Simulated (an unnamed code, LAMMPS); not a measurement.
# Aqueous Mg2+ and triflate, 2.6 mol of salt per kg of water at 280 K (163 atoms): support functions against a reference, part 2 of 3

Aim: test how closely localised support functions follow the reference on aqueous Mg2+ and triflate, 2.6 mol of salt per kg of water at 280 K (163 atoms), and at what cost. A setting counts as converged where the r.m.s. difference of forces stays under 1 % of the r.m.s. force.

unnamed code; Kohn-Sham DFT, PBEsol, PAW (set soft_2), plane waves.

The cell: 55 O, 4 S, 4 C, 12 F, 86 H and 2 Mg. The network of contacts between molecules at the start is that of the classical potential that made the cell. The functional has no dispersion term. The density was typed from a rule of thumb and may lie off the real one at this temperature. Sampling is at Γ alone, for a cell whose shortest periodic width is 12 Å.

So far: Starting point; Making the structure.

**3. Plane-wave single point**

This run is the reference for what follows, at a cutoff of 420 eV.

The input, input.yaml:

```yaml
crystal:
  lattice:
    - [11.99441, 0.0, 0.0]
    - [0.0, 11.99441, 0.0]
    - [0.0, 0.0, 11.99441]
  atoms:
    - { symbol: O, position: [0.23753, 0.21965, 0.28295] }
    - { symbol: S, position: [0.20557, 0.30836, 0.36137] }
    - { symbol: O, position: [0.08275, 0.30712, 0.3778] }
    - { symbol: O, position: [0.24308, 0.41551, 0.31505] }
    - { symbol: C, position: [0.2849, 0.27758, 0.49149] }
    - { symbol: F, position: [0.31451, 0.3754, 0.54331] }
    - { symbol: F, position: [0.22747, 0.20908, 0.56713] }
    - { symbol: F, position: [0.38179, 0.22213, 0.47364] }
    - { symbol: O, position: [0.68692, 0.20063, 0.9571] }
    - { symbol: S, position: [0.69953, 0.133, 0.05822] }
    - { symbol: O, position: [0.81697, 0.12042, 0.08821] }
    - { symbol: O, position: [0.64826, 0.02245, 0.04342] }
    - { symbol: C, position: [0.62205, 0.20132, 0.17536] }
    - { symbol: F, position: [0.5489, 0.13182, 0.22224] }
    - { symbol: F, position: [0.69567, 0.23456, 0.25866] }
    - { symbol: F, position: [0.55831, 0.292, 0.14449] }
    - { symbol: O, position: [0.38166, 0.64494, 0.69894] }
    - { symbol: S, position: [0.48564, 0.60586, 0.74689] }
    - { symbol: O, position: [0.58271, 0.62014, 0.67469] }
    - { symbol: O, position: [0.47326, 0.48994, 0.78147] }
    - { symbol: C, position: [0.50693, 0.69002, 0.87853] }
    - { symbol: F, position: [0.61375, 0.72239, 0.90128] }
    - { symbol: F, position: [0.4437, 0.78406, 0.87565] }
    - { symbol: F, position: [0.47203, 0.63031, 0.97149] }
    - { symbol: O, position: [0.9484, 0.63741, 0.21441] }
    - { symbol: S, position: [0.8597, 0.68554, 0.14687] }
    - { symbol: O, position: [0.86206, 0.80669, 0.1487] }
    - { symbol: O, position: [0.75008, 0.64237, 0.17614] }
    - { symbol: C, position: [0.88659, 0.64274, 0.99487] }
    - { symbol: F, position: [0.94081, 0.53832, 0.98785] }
    - { symbol: F, position: [0.79051, 0.63747, 0.93771] }
    - { symbol: F, position: [0.95586, 0.71148, 0.93754] }
    [... 125 atom lines left out ...]
    - { symbol: H, position: [0.5978, 0.811, 0.19186] }
    - { symbol: O, position: [0.21099, 0.85455, 0.39264] }
    - { symbol: H, position: [0.27415, 0.80415, 0.41317] }
    - { symbol: H, position: [0.24113, 0.92427, 0.35826] }
    - { symbol: Mg, position: [0.86241, 0.47323, 0.55241] }
    - { symbol: Mg, position: [0.97704, 0.12567, 0.08981] }
kpoints:
  mp_grid: { grid: [1, 1, 1] }
hamiltonian:
  xc: pbesol
scf:
  occupations: { method: gaussian, width: 0.025 }
output:
  forces: true
  stress: true
  populations: intrinsic
  dos:
    method: { smearing: { sigma: 0.1 } }
    de: 0.1
    projected: { site_lists: { C: [C], F: [F], H: [H], Mg: [Mg], O: [O] } }
  eigenvalues: true
  write_density: true
  write_potential: true
  volumetric_format: npy
```

Started as:

```sh
dft run input.yaml --threads 8 --pin off --max-ram 15872MiB --backend cpu --events-out ev --progress --plain --runs-dir out
```

Numbers of over 12 decimals in the logs are rounded to 6 here.

What it wrote:

```text
Engine: dft, aarch64-unknown-linux-gnu
Pseudopotentials: kind: paw
Pseudopotential: O, paw, valence charge 6, recommended cutoff 420 eV (normal), O.paw
Pseudopotential: S, paw, valence charge 6, recommended cutoff 420 eV (normal), S.paw
Pseudopotential: C, paw, valence charge 4, recommended cutoff 420 eV (normal), C.paw
Pseudopotential: F, paw, valence charge 7, recommended cutoff 420 eV (normal), F.paw
Pseudopotential: H, paw, valence charge 1, recommended cutoff 420 eV (normal), H.paw
Pseudopotential: Mg, paw, valence charge 10, recommended cutoff 420 eV (normal), Mg.paw
[... 3 lines on functional and potentials left out ...]
Crystal: 163 atoms, lattice volume = 1725.586 Å³
Basis set: ecut = 420 eV, 33641 PW (Γ), exchange–correlation on 162×162×162 points (8 copies of the dense FFT grid, shifted against one another)
Bands: 443, of which v1, the nominal top of the filled ones, is band 280 counted from 1 (279 counted from 0)
Symmetry: 1 space group operations
Space group: P1 (ITA 1), of the structure as read, at distance tolerance 1.2e-4 Å
k-points: 1
[... 18 lines on functional and potentials left out ...]
Initial density: superposition of atomic densities (neutral atoms: chi_scale 0, normalization atom), corrected by the library's trained network
Initial wavefunctions: pseudopotential atomic-orbital guess
Functional: x = pbesol(κ = 0.804, μ = 0.123457), c = pbesol(β = 0.046)
SCF iter   1: F=—  HF=-50158.294251 eV  |F-HF|=—  |Δ(HF+E_count)|=         —  Δρ=7.40e-3  dr2=9.33e-1  ethr=1.77e-3  ⟨swp⟩=7.0  Hψ=2084  notcnv=0  defer=49
preconditioner: auto → Resta (q_TF=auto, 2.262 Å⁻¹)  ε∞=2.4  [insulator: Δε(μ)=4.579 eV  Ē_g=17.353 eV  σ=0.025 eV  W_gap=1.00  n_scr=340 (ndim 8)  ℏωp=20.5 eV  f_vac=0.285  D(μ)=0.00/eV (n_scr^D=0)  ε∞_Penn≈2.4]
SCF iter   2: F=—  HF=-50157.972107 eV  |F-HF|=—  |Δ(HF+E_count)|=   3.22e-1  Δρ=2.57e-3  dr2=1.41e-1  ethr=1.67e-4  ⟨swp⟩=3.0  Hψ=717  notcnv=0  defer=154
SCF iter   3: F=—  HF=-50157.935825 eV  |F-HF|=—  |Δ(HF+E_count)|=   3.63e-2  Δρ=1.19e-3  dr2=3.11e-2  ethr=2.51e-5  ⟨swp⟩=4.0  Hψ=571  notcnv=0  defer=154
SCF iter   4: F=—  HF=-50157.929010 eV  |F-HF|=—  |Δ(HF+E_count)|=   6.81e-3  Δρ=4.72e-4  dr2=4.91e-3  ethr=5.55e-6  ⟨swp⟩=2.0  Hψ=570  notcnv=0  defer=154
SCF iter   5: F=—  HF=-50157.928376 eV  |F-HF|=—  |Δ(HF+E_count)|=   6.34e-4  Δρ=2.15e-4  dr2=7.58e-4  ethr=8.77e-7  ⟨swp⟩=2.0  Hψ=766  notcnv=0  defer=154
SCF iter   6: F=—  HF=-50157.928420 eV  |F-HF|=—  |Δ(HF+E_count)|=   4.46e-5  Δρ=9.55e-5  dr2=1.49e-4  ethr=1.35e-7  ⟨swp⟩=2.0  Hψ=550  notcnv=0  defer=154
SCF iter   7: F=—  HF=-50157.928438 eV  |F-HF|=—  |Δ(HF+E_count)|=   1.74e-5  Δρ=2.98e-5  dr2=1.39e-5  ethr=2.65e-8  ⟨swp⟩=2.0  Hψ=550  notcnv=0  defer=154
SCF iter   8: F=—  HF=-50157.931921 eV  |F-HF|=—  |Δ(HF+E_count)|=   3.48e-3  Δρ=1.50e-5  dr2=3.30e-6  ethr=2.48e-9  ⟨swp⟩=3.0  Hψ=570  notcnv=0  defer=154
SCF iter   9: F=—  HF=-50157.931922 eV  |F-HF|=—  |Δ(HF+E_count)|=   1.52e-6  Δρ=3.70e-6  dr2=2.35e-7  ethr=5.90e-10  ⟨swp⟩=2.0  Hψ=549  notcnv=0  defer=154
SCF iter  10: F=-50157.931922 eV  HF=-50157.931922 eV  |F-HF|=4.28e-8  |Δ(HF+E_count)|=   3.27e-7  Δρ=2.61e-6  dr2=9.88e-8  ethr=1.79e-11  ⟨swp⟩=20.0  Hψ=4107  notcnv=0
SCF 1 converged in 10 iterations: F = -50157.931922 eV  dr2 = 9.88e-8
  greatest PAW one-centre occupation: 1.000 electrons in one spin orbital (limit 2), on the Mg atom at site 161 (counted from 0), in its partial waves of l = 0
WARN: The input density's exchange-correlation potential varies sharply where the density is thin. Do not read a vacuum level from v_tot or v_xc, or from such a field of the output density. On a cell that repeats whose density bears no net charge and no dipole along the vacuum's axis use v_es (v_loc + v_h of the components); [...]
SCF converged after 10 iterations
Free energy (F): -50157.931922 eV
Harris-Foulkes:  -50157.931922 eV  (|F-HF|=4.28e-8)
Internal energy: -50157.931922 eV  (E = F + TS)
E sigma→0 (E₀):  -50157.931922 eV
Fermi energy:    1.168558 eV
--- Per-component energies (eV) ---
  E_band       = -5896.469848
  E_kinetic    = 14207.154805
  E_local      = -54755.269149  (includes V_loc(G=0)·N_el)
  E_nonlocal   = 4090.880452
  E_hartree    = 20713.897918
  E_xc         = -6282.430499
  E_vxc        = -7926.015388  (∫ρ·V_xc dr)
  E_paw        = -14054.660101  (= ΣΔE_a)
  E_vpaw       = -2941.087973  (= ΣTr[D̂ρ^β])
  E_aug_tail   = 0.063719  (compensation charges beyond the density's cutoff)
  E_ewald      = -14080.469138
  E_core_change = 2.900070  (= ΣΔE_core)
  E_smearing   = -0.000000  (= −TS)
  E_closure    = 0.000000  (closes the sum)
  Σ components = -50157.931922   (vs F -50157.931922, Δ=0.00e0)
--- Forces (eV/Å), atoms counted from 1 ---
  atom   1  O      0.74709316    -0.21324394     1.53276108
  atom   2  S     -1.37713595    -0.68059877    -2.91889652
  atom   3  O      1.64631786    -0.05646909     0.74718652
  atom   4  O      0.32193545    -0.36697222     1.75484080
  atom   5  C      1.22486527    -0.85013547     3.43936802
  atom   6  F     -0.92640223    -1.15675724    -0.90488444
  atom   7  F      0.52727307     1.76481262    -1.97991323
  atom   8  F     -1.03983716     0.69893662    -0.71202166
  atom   9  O     -0.75435408     0.15854941     1.10080917
  atom  10  S      1.79779184    -0.52128744    -1.41365408
  atom  11  O     -2.07804664     0.27018128     0.50857176
  atom  12  O     -0.50632931     0.32050917     0.38039031
  atom  13  C     -1.04514170     2.28369041     2.00478947
  atom  14  F      0.62996697    -0.34058079    -0.31001498
[...]
atom 162  Mg     0.28525246     0.30917105     0.35262251
  atom 163  Mg     1.77188985     0.12066820    -0.50952615
  max |Σ_I F_I| component: 2.08e-4 eV/Å
--- Stress (GPa, compression-positive) ---
       -1.130216       0.178429      -0.281011
        0.178429      -1.395635      -0.275514
       -0.281011      -0.275514      -1.621315
  P = ⅓ Tr σ = -1.3824 GPa (-13.824 kbar)
--- Band table (eV) ---
  k-point 0: bands = ["-72.8563", "-72.4844", "-39.8470", "-39.8034", [... 427 levels ...], "11.6608", "11.6738", "11.7360", "11.7571", "11.7769", "11.7952", "11.8230", "11.8531", "11.9263", "11.9376", "12.0036", "12.0108"]
--- intrinsic populations: 163 sites ---
  site symbol       q [e]
     0      O      6.8577
     1      S      3.8132
     2      O      6.8120
[...]
162     Mg      8.3909
  spilling = -0.000000 (of n_electrons = 560.000000)
```

Run time: 18 s. Hardware: 8 threads of Arm Neoverse V2, shared host; peak memory 2.4 GiB; 2.2 min of CPU time.

The program notes that the exchange-correlation potential is rough where the density is thin.

The run gave:

```
free energy                                      : -50157.9319 eV
free energy per atom                             : -307.7174 eV/atom
SCF cycles                                       : 10
pressure                                         : -1.382 GPa
r.m.s. force component                           : 0.6991 eV/Å
longest force                                    : 3.749 eV/Å
Fermi energy                                     : 1.169 eV
gap (highest filled to lowest empty level) : 4.479 eV
```

Neighbours are counted within 1.21 Å (H-O), 1.88 Å (O-S), 2.52 Å (O-Mg), 1.62 Å (F-C), 2.21 Å (C-S).

Length of the force by element and coordination:

| element | coordination | atoms | mean length of the force (eV/Å) | spread | least | most |
| --- | --- | --- | --- | --- | --- | --- |
| C | all | 4 | 3.33 | 0.244 | 3.16 | 3.75 |
| F | all | 12 | 1.83 | 0.573 | 0.780 | 2.70 |
| H | all | 86 | 0.909 | 0.330 | 0.168 | 1.64 |
| Mg | all | 2 | 1.20 | 0.649 | 0.549 | 1.85 |
| O | all | 55 | 0.844 | 0.406 | 0.185 | 2.16 |
| O | 1 | 11 | 1.16 | 0.475 | 0.372 | 1.82 |
| O | 2 | 33 | 0.757 | 0.338 | 0.302 | 2.16 |
| O | 3 | 11 | 0.791 | 0.363 | 0.185 | 1.33 |
| S | all | 4 | 1.87 | 1.01 | 0.810 | 3.30 |

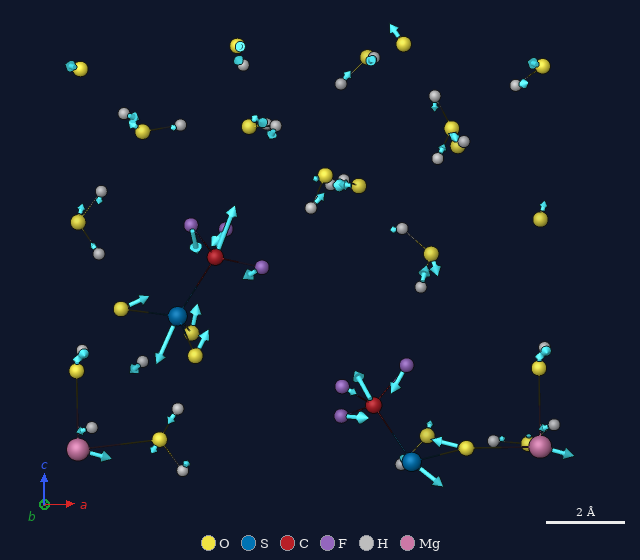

Forces as arrows; the longest in the cell is 3.75 eV/Å. Drawn is a slice 4 Å thick, seen along the normal of the ac plane. Bonds to atoms that aren't drawn are left out.

Intrinsic-atomic-orbital charges by element and coordination:

```csv
element,coordination,atoms,mean charge (e),spread,least,most
C,all,4,0.581,0.0085,0.572,0.594
F,all,12,-0.241,0.0105,-0.260,-0.229
H,all,86,0.380,0.0109,0.359,0.402
Mg,all,2,1.61,0.0026,1.61,1.61
O,all,55,-0.803,0.045,-0.934,-0.728
O,1,11,-0.834,0.0159,-0.858,-0.807
O,2,33,-0.776,0.0357,-0.934,-0.728
O,3,11,-0.855,0.0154,-0.881,-0.823
S,all,4,2.21,0.0139,2.19,2.22
```

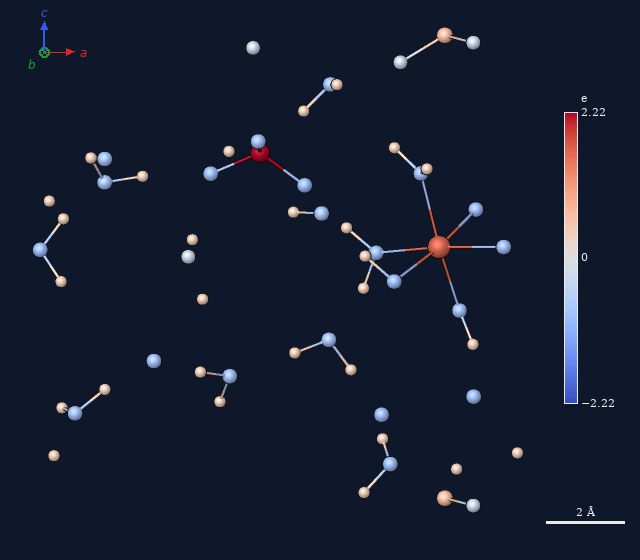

Atoms coloured by intrinsic-atomic-orbital charge. Drawn is a slice 4 Å thick, seen along the normal of the ac plane. Bonds to atoms that aren't drawn are left out.

States in the cell by windows of 1 eV, zero at the Fermi level; the larger projections on atomic orbitals stand beside the total:

```
from (eV)  to (eV)  total   O p   H s   F p  O s
      -18      -16    0.0   0.0   0.0   0.0  0.0
      -16      -15    6.0   0.2   0.0   1.4  0.6
      -15      -14    2.0   0.1   0.0   0.5  0.2
      -14      -13    4.4   0.6   0.1   1.6  0.6
      -13      -12    4.9   0.7   0.2   2.0  0.5
      -12      -11   20.6   3.2   0.7   9.7  1.0
      -11      -10   15.0   8.1   2.3   1.7  0.9
      -10       -9   42.0  28.1  11.0   0.9  0.7
       -9       -8   51.4  29.2   9.6   9.0  1.4
       -8       -7   29.2   9.0   1.5  16.5  0.7
       -7       -6   46.5  25.9   2.1  15.0  2.2
       -6       -5   46.8  36.2   2.1   3.9  2.8
       -5       -4   48.4  42.5   1.0   1.1  2.1
       -4       -3   61.1  59.6   0.3   0.1  0.4
       -3       -2   31.6  31.1   0.1   0.0  0.1
       -2        2    0.0   0.0   0.0   0.0  0.0
        2        3   17.9   2.6   2.2   1.7  1.2
        3        4   18.9   2.3   5.4   1.0  1.8
        4        5   20.2   2.2   8.7   0.1  2.3
```

Between -26 and -18 eV lie 106 more states.

The stored curve holds about 516 of the 560 electrons; the rest, give or take the few that broadening carries across the Fermi level, lie in deeper levels below its range.

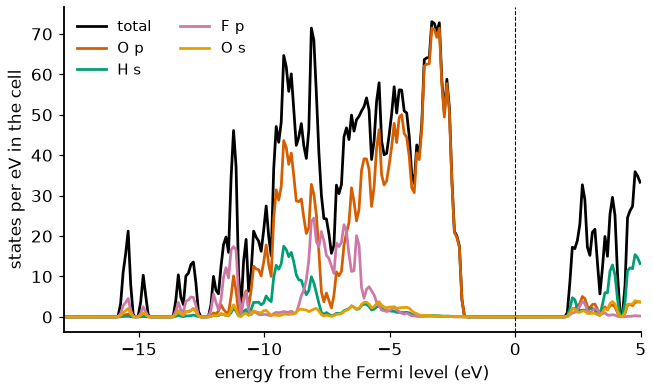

Total and projected density of states, with the broadening of the input.

Not all projections were asked for or kept, so they needn't add up to the total.

The levels nearest the highest filled one (over half full), pooled over k-points and spins:

| level less the highest filled one (eV) | occupation |
| --- | --- |
| -0.378 | 2 |
| -0.329 | 2 |
| -0.273 | 2 |
| -0.189 | 2 |
| -0.0542 | 2 |
| 0 | 2 |
| 4.48 | 0 |
| 4.58 | 0 |
| 4.71 | 0 |
| 4.80 | 0 |
| 4.91 | 0 |
| 4.94 | 0 |

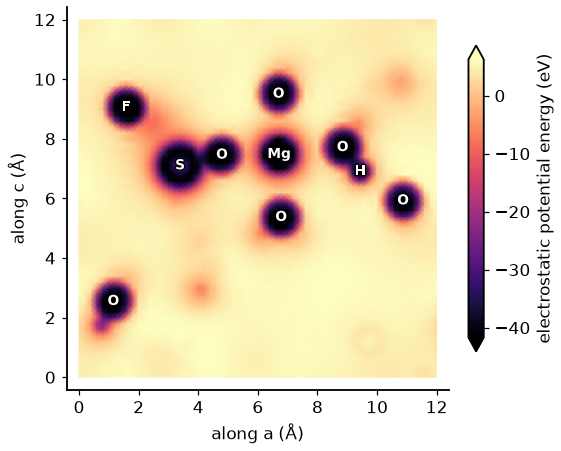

Electrostatic potential energy in the ac plane at fractional y = 0.133, with atoms of S and O and F and H and Mg within 0.2 Å of it. With pseudopotentials it is smooth inside the atoms' cores, unlike the true potential. The map starts off the cell's origin, so that atoms lie inside it.

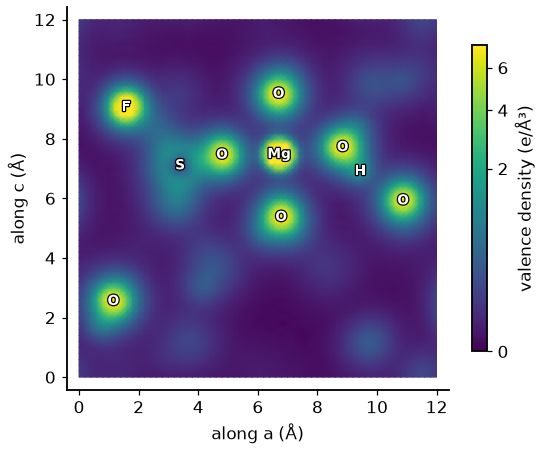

Valence density in the ac plane at fractional y = 0.133, with atoms of S and O and F and H and Mg within 0.2 Å of it. It is the smooth field of the valence electrons, not physical close to the nuclei. The map starts off the cell's origin, so that atoms lie inside it. The colour scale is stretched toward low values.

Mean intrinsic-atomic-orbital charges: C +0.58, F -0.24, H +0.38, Mg +1.61, O -0.80, S +2.21 e.

**4. Structure statistics**

Bonds and neighbours are counted at the geometry of the runs.

Density 1.37 g/cm³, 10.59 Å³ an atom.

Pair distribution functions g(r), in bins of 0.2 Å:

```
r (Å)  total   H-H   H-O   H-F   H-C   H-S  H-Mg
 0.90   2.33  0.00  6.55  0.00  0.00  0.00  0.00
 1.10   2.12  0.00  5.95  0.00  0.00  0.00  0.00
 1.30   0.28  0.00  0.00  0.00  0.00  0.00  0.00
 1.50   0.64  0.00  0.85  0.00  0.00  0.00  0.00
 1.70   1.32  3.09  1.24  0.21  0.00  0.00  0.00
 1.90   0.45  0.31  0.78  0.00  0.00  0.00  0.00
 2.10   0.66  0.83  0.47  0.60  0.00  0.00  0.00
 2.30   0.48  1.15  0.20  0.13  0.00  0.37  0.00
 2.50   0.81  1.44  0.37  0.22  0.00  0.93  0.62
 2.70   1.08  1.15  0.51  0.45  0.00  1.63  8.13
 2.90   1.09  0.86  0.81  1.26  0.25  2.64  2.46
 3.10   1.06  0.56  1.61  1.04  0.83  0.65  0.44
 3.30   1.08  0.80  1.62  0.95  1.27  0.92  0.00
 3.50   1.09  1.20  1.27  0.91  1.96  0.49  0.31
 3.70   1.02  0.93  1.11  0.82  0.86  1.01  0.00
 3.90   1.10  1.25  0.97  1.41  1.46  0.67  1.06
 4.10   1.03  1.22  0.96  1.07  1.17  0.97  0.48
 4.30   1.00  1.04  0.83  1.37  1.83  1.50  1.10
 4.50   0.96  0.93  0.91  1.38  1.08  1.09  0.39
 4.70   0.92  0.98  0.82  1.00  1.08  1.45  1.43
 4.90   0.99  0.91  0.95  1.13  1.33  0.82  1.32
 5.10   1.00  0.91  1.06  0.90  1.06  0.46  1.52
 5.30   0.99  0.99  1.05  1.11  0.78  0.92  1.99
 5.50   1.04  0.97  1.16  1.06  1.12  1.13  0.80
 5.70   1.00  1.02  0.93  1.21  1.29  1.10  0.73
 5.90   0.96  0.94  0.91  0.97  0.92  0.91  0.46
```

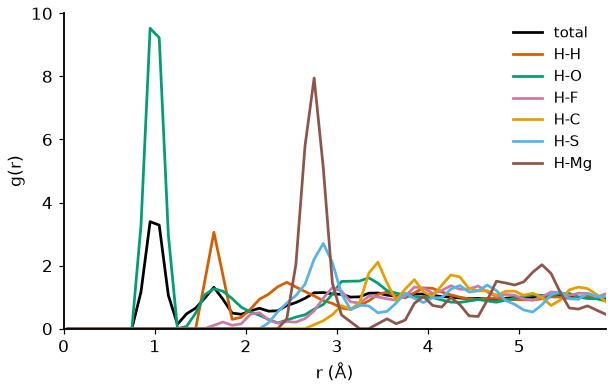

Pair distribution functions, lightly smoothed.

Bonds by pair of elements; cutoffs follow the first minimum of g(r), held within bounds set by covalent radii, and pairs that aren't listed don't count as bonded:

| pair A-B | cutoff (Å) | bonds | mean length (Å) | spread (Å) | shortest (Å) | B about A | A about B |
| --- | --- | --- | --- | --- | --- | --- | --- |
| H-O | 1.21 | 86 | 1 | 0 | 1 | 1 | 1.56 |
| O-S | 1.88 | 12 | 1.46 | 0.01 | 1.45 | 0.218 | 3 |
| O-Mg | 2.52 | 12 | 2.06 | 0.063 | 1.92 | 0.218 | 6 |
| F-C | 1.62 | 12 | 1.37 | 0.023 | 1.33 | 1 | 3 |
| C-S | 2.21 | 4 | 1.89 | 0.022 | 1.86 | 1 | 1 |

How many atoms have how many bonded neighbours:

| element | mean | 1 | 2 | 3 | 4 | 6 |
| --- | --- | --- | --- | --- | --- | --- |
| C | 4 | 0 | 0 | 0 | 4 | 0 |
| F | 1 | 12 | 0 | 0 | 0 | 0 |
| H | 1 | 86 | 0 | 0 | 0 | 0 |
| Mg | 6 | 0 | 0 | 0 | 0 | 2 |
| O | 2 | 11 | 33 | 11 | 0 | 0 |
| S | 4 | 0 | 0 | 0 | 4 | 0 |

Bond angles (no mean is given where the spread exceeds 20°):

```
 angle  count  mean (°)  spread (°)
 H-O-H     43       110           0
O-Mg-O     30         -           -
H-O-Mg     22       123           8
 C-S-O     12       108         2.2
 O-S-O     12       111         1.6
```

Hydrogen bonds between water molecules (O–O under 3.5 Å, H–O···O angle under 30°):

| hydrogen bonds to other water | molecules |
| --- | --- |
| 0 | 0 |
| 1 | 8 |
| 2 | 13 |
| 3 | 17 |
| 4 | 4 |
| 5 | 1 |

First shells of the ions:

```csv
ion,count,shell,mean number
Mg,2,water O within 2.8 A,5.5
```

Bond length by coordination (bonds to H left out):

```
element  coordination  atoms  mean bond length (Å)
      O             1     11                  1.46
      O             2      1                  1.69
      O             3     11                  2.08
```

With the cutoffs above, all C atoms have 4, all F atoms have 1, all H atoms have 1 and all Mg atoms have 6 bonded neighbours. The 43 water molecules hold 2.47 hydrogen bonds each to other water on average, with a mean O–O distance of 2.87 Å. Ion shells in this frame: Mg 5.5 (water O within 2.8 Å).

[end of part 2 of 3]

[Logs are printed without paths, hosts, clocks, repeated set-up lines and the standing remarks that a program may print on its own settings, such as how far it seeks lower states.]

[Hosts, paths, dates, database ids (printed as entryN), source tags and the programs' standing remarks are cut or masked in the printed files.]
